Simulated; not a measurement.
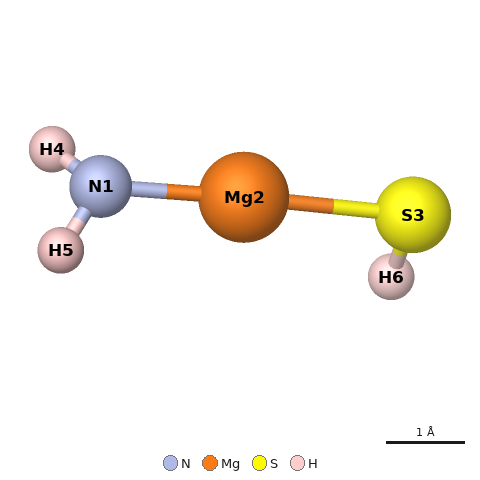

(Drawn from a calculation with the program.)

Orthographic view with a scale bar. Geometry: atoms displaced at random (about 0.03 Å) from a stationary point of GFN2-xTB.

Give an XYZ file in the frame of the picture: x to the right, y up, z towards the viewer, origin at the mean of the atomic positions.

```xyz
6
H3MgNS
N   -1.41   0.34   0.61
Mg   0.43   0.20   0.23
S    2.61  -0.03  -0.38
H   -2.04   0.82  -0.02
H   -1.93  -0.49   0.92
H    2.33  -0.83  -1.35
```

Cost: the CCSD(T)/def2-TZVPP run behind this (6 atoms in its input) took 77 s (wall time) on 4 threads (processor not recorded). The program was a development build.
